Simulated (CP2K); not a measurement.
# NEXAFS of thiirane from linear-response TDDFT, part 3 of 3

Where do the core excitations of thiirane lie (S L₂,₃ and C K edges), and which settings decide that?

CP2K 2026.2; core excitations of thiirane by linear-response TDDFT with core-valence separation.

So far. Step 8 (Another functional, C K edge): Against PBEh(45%) in aug-cc-pVTZ, the leading line moves by -13.41 eV, to 269.46 eV; the strength of C1's goes from 0.0500 to 0.0100, so the two may not be the same state. The next line of C1 over the strength cut lies 0.39 eV higher, against 1.95. Step 9 (GW2X on another functional, S L₂,₃ edge): The lowest line over the strength cut lies at 165.53 eV, against 162.01 eV (PBEh(45%), aug-cc-pVTZ).

**10. Another basis, C K edge (continued)**

Level of this step: core excitations by linear-response TDDFT with core-valence separation, all-electron GAPW, PBEh(45%) (CP2K).

Against PBEh(45%) in aug-cc-pVTZ, the leading line moves by -0.05 eV, to 282.82 eV. The next line of C1 over the strength cut lies 2.25 eV higher, against 1.95.

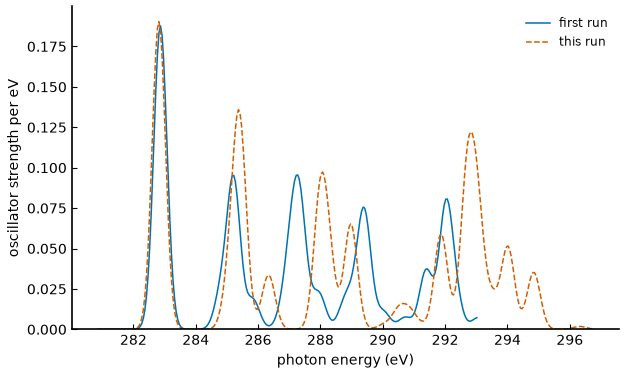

This run beside the first.

**11. Another basis, S L₂,₃ edge**

Changed: basis from aug-cc-pVTZ to aug-pc-1.

Input file run.inp:

```
&GLOBAL
  PROJECT mol
  RUN_TYPE ENERGY
  PRINT_LEVEL LOW
&END GLOBAL
&FORCE_EVAL
  &DFT
    BASIS_SET_FILE_NAME EMSL_BASIS_SETS
    POTENTIAL_FILE_NAME POTENTIAL
    AUTO_BASIS RI_XAS MEDIUM
    CHARGE 0
    &MGRID
      CUTOFF 300
      REL_CUTOFF 50
      NGRIDS 5
    &END MGRID
    &QS
      METHOD GAPW
    &END QS
    &POISSON
      PERIODIC NONE
      PSOLVER WAVELET
    &END POISSON
    &SCF
      SCF_GUESS ATOMIC
      EPS_SCF 1.0E-07
      MAX_SCF 60
    &END SCF
    &RELATIVISTIC
      METHOD ZORA
      ZORA_TYPE MP
      TRANSFORMATION ATOM
    &END RELATIVISTIC
    &XC
      &XC_FUNCTIONAL
        &HYB_GGA_XC_PBEH
          _BETA 0.45
        &END HYB_GGA_XC_PBEH
      &END XC_FUNCTIONAL
      &HF
        FRACTION 0.45
        &MEMORY
          MAX_MEMORY 3000
        &END MEMORY
      &END HF
    &END XC
    &XAS_TDP
      &DONOR_STATES
        DEFINE_EXCITED BY_INDEX
        ATOM_LIST 3
        STATE_TYPES 2p
        N_SEARCH 7
        LOCALIZE
      &END DONOR_STATES
      TAMM_DANCOFF T
      N_EXCITED 16
      EXCITATIONS RCS_SINGLET
      EXCITATIONS RCS_TRIPLET
      SOC
      GRID S 150 200
      &KERNEL
        RI_REGION 3
        &XC_FUNCTIONAL
          &HYB_GGA_XC_PBEH
            _BETA 0.45
          &END HYB_GGA_XC_PBEH
        &END XC_FUNCTIONAL
        &EXACT_EXCHANGE
          FRACTION 0.45
        &END EXACT_EXCHANGE
      &END KERNEL
    &END XAS_TDP
    &LOCALIZE
    &END LOCALIZE
  &END DFT
  &SUBSYS
    &CELL
      ABC 11 11 11
      PERIODIC NONE
    &END CELL
    &TOPOLOGY
      &CENTER_COORDINATES
      &END CENTER_COORDINATES
    &END TOPOLOGY
    &COORD
      C     0.744463   -0.068392   -0.037361
      C    -0.744520   -0.042173   -0.067834
      S    -0.003549    1.146773    1.094734
      H     1.234354   -0.915281    0.444315
      H     1.283370    0.354729   -0.885903
      H    -1.232278    0.397378   -0.938758
      H    -1.281841   -0.873034    0.390807
    &END COORD
    &KIND C
      BASIS_SET aug-pc-1
      POTENTIAL ALL
    &END KIND
    &KIND S
      BASIS_SET aug-pc-1
      POTENTIAL ALL
    &END KIND
    &KIND H
      BASIS_SET aug-pc-1
      POTENTIAL ALL
    &END KIND
  &END SUBSYS
&END FORCE_EVAL
```

Run with:

```sh
> OMP_NUM_THREADS=2 cp2k.psmp -i run.inp -o run.out
```

Numbers of over 12 decimals in the logs are rounded to 6 here.

Log:

```text
 [... SCF ...]
 Total energy:                                              -478.166521
 [...]
  # Start of calculations for donor state of type 2p for atom   3 of kind S
    The following localized MO(s) have been associated with the donor state(s)
    based on the overlap with the components of a minimal STO basis:
                                             Spin   MO index     overlap(sum)
                                                1          5          1.43482
[...]
1         7      1.000
    Calculations done:
    First singlet XAS excitation energy (eV):                162.724016
    First triplet XAS excitation energy (eV):                162.546198
    First SOC XAS excitation energy (eV):                    162.183912
  !===========================================================================!
  !     End of TDDFPT driven X-rays absorption spectroscopy calculations      !
  !===========================================================================!
 ENERGY| Total FORCE_EVAL ( QS ) energy [hartree]           -478.166521
```

The job ended after 31 s (2 threads of Arm Neoverse V1, shared host; peak memory 1.2 GiB; 53 s of CPU time).

The lowest line over the strength cut lies at 162.42 eV, against 162.01 eV (PBEh(45%), aug-cc-pVTZ).

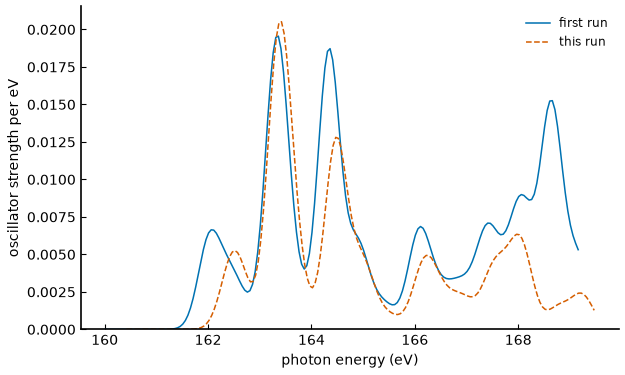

This run beside the first.

**12. The S L₂,₃ edge level by level**

```
           level  exact exchange (%)  S3 (eV)
            PBE0                  25    158.5
       PBEh(45%)                  45    162.1
     PBE0 + GW2X                  25    165.6
PBEh(45%) + GW2X                  45    164.0
```

First maxima of the broadened partial spectra.

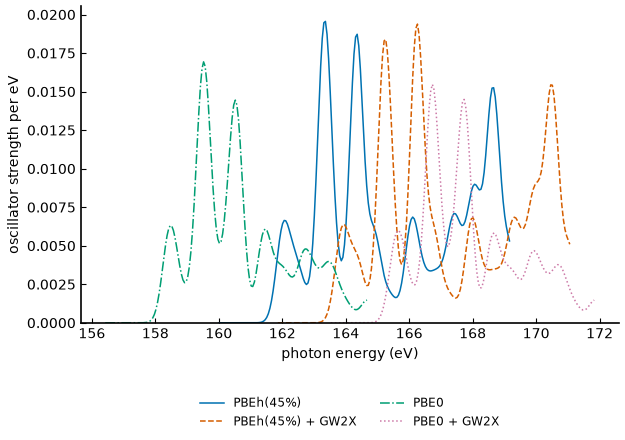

The spectrum at each level.

**13. The C K edge level by level**

```
           level  exact exchange (%)  C1 (eV)
             PBE                   0   269.46
       PBEh(45%)                  45   282.87
PBEh(45%) + GW2X                  45   287.35
```

Leading lines.

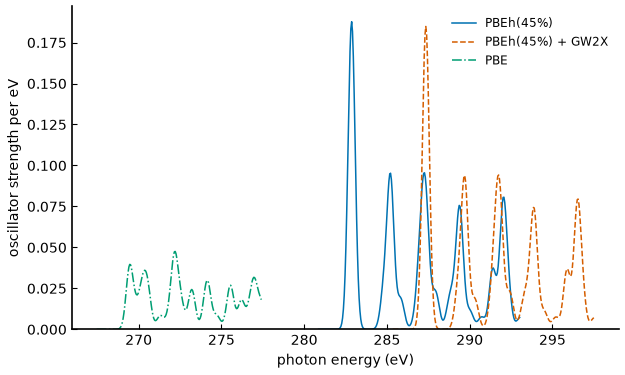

The spectrum at each level.

**14. Results**

```json
{
  "C 1s ionisation energy, PBEh(45%) + GW2X": "C1 291.45 eV",
  "S L₂,₃ edge, leading lines, PBEh(45%) + GW2X": "S3 165.26 eV",
  "C K edge, leading lines, PBEh(45%) + GW2X": "C1 287.35 eV"
}
```

What this shows: At the C K edge the leading line of C1 moves from 269.5 eV (PBE) to 282.9 eV (PBEh(45%)); with GW2X it lies at 287.4 eV (PBEh(45%)). Lines are vertical, at one geometry, with no vibrational structure. GW2X ionisation energies and lines can be off by 1 to 2 eV either way, and a good line position may hide errors that cancel. Rydberg lines, and the discretised continuum above threshold, depend on the basis and the box.

[Banner, clock and machine lines of the logs are left out without a mark of their own.]

[Logs are printed without paths, hosts, clocks, repeated set-up lines and the standing remarks that a program may print on its own settings, such as how far it seeks lower states.]

[Hosts, paths, dates, database ids (printed as entryN), source tags and the programs' standing remarks are cut or masked in the printed files.]
